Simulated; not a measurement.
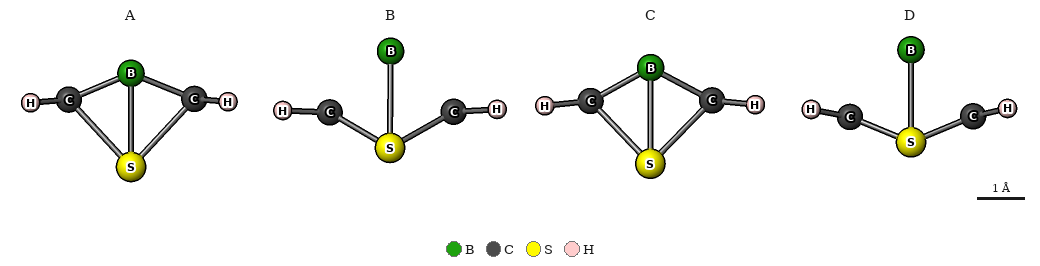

4 geometries from one relaxation of C2H2BS (charge −1), in shuffled order. A ball-and-stick model, seen face on.



Level of theory: RKS PBE-D4/def2-SVPD. (force threshold 0.03 eV/Å; at most 250 steps)

### Put them in the order of the run, from the start to the converged end.

D, B, C, A. They are steps 0, 2, 5, 10, at +172.9 kcal/mol, +55.5 kcal/mol, +5.31 kcal/mol relative to the last. The energy falls by 172.9 kcal/mol in 10 geometry steps. Largest force component: 16 eV/Å at the start, 0.016 eV/Å at the end. The atom that moves furthest after the best rigid fit is the S atom (0.53 Å). Largest moves by element: S 0.53 Å, B 0.50 Å, C 0.37 Å, H 0.14 Å. Among the contacts that change: C–S 1.440 → 1.990 Å, B–C 1.938 → 1.459 Å, B–S 1.973 → 1.998 Å, C–H 1.085 → 1.103 Å. New bonds form: B–C (1.94 → 1.46 Å). Among the angles between lasting bonds that change: C–S–C 131.8° → 84.5°, B–S–C 67.1° → 42.9°, S–C–H 127.6° → 108.5°.

The run behind this (6 atoms in its input) took 15 s of wall time on 2 threads of Intel Xeon Platinum 8559C. The command was `dft run in.yaml --threads 2 --pin off --events-out ev --progress --plain --max-ram 4352MiB`. The host was shared, so the time is rough. The program was a development build.
